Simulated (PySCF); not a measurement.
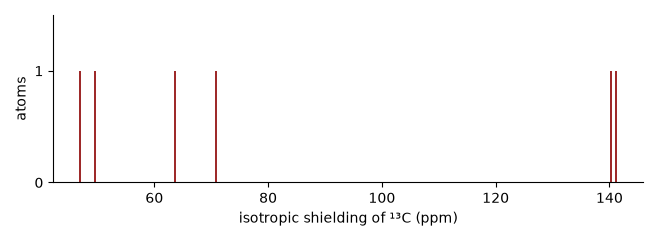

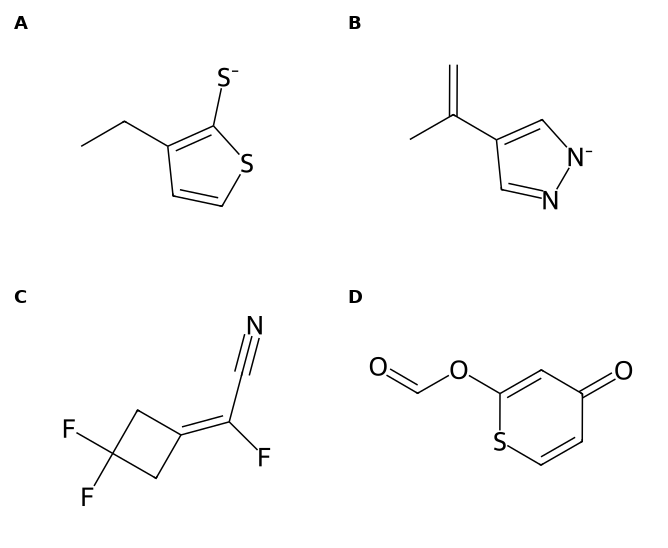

The sticks are computed shieldings of one of the molecules, for one fixed geometry (GFN2-xTB) with near-equal lines merged to their mean. Low shielding means a high chemical shift. Method: GIAO PBE0/pcSseg-1 NMR shielding, non-relativistic, gas phase (PySCF 2.14.0).

> Which molecule gives this pattern?

C, `N#CC(F)=C1CC(F)(F)C1`. Its 6 C atoms give lines at 46.9, 49.6, 63.6, 70.9, 140.2, 141.2 ppm.

Run times: 4 timed runs behind this (PBE0/pcSseg-1 NMR shielding) needed 19 to 38 s of wall time each, on one thread of Intel Xeon 6975P-C or Intel Xeon Platinum 8488C. Shared hosts.
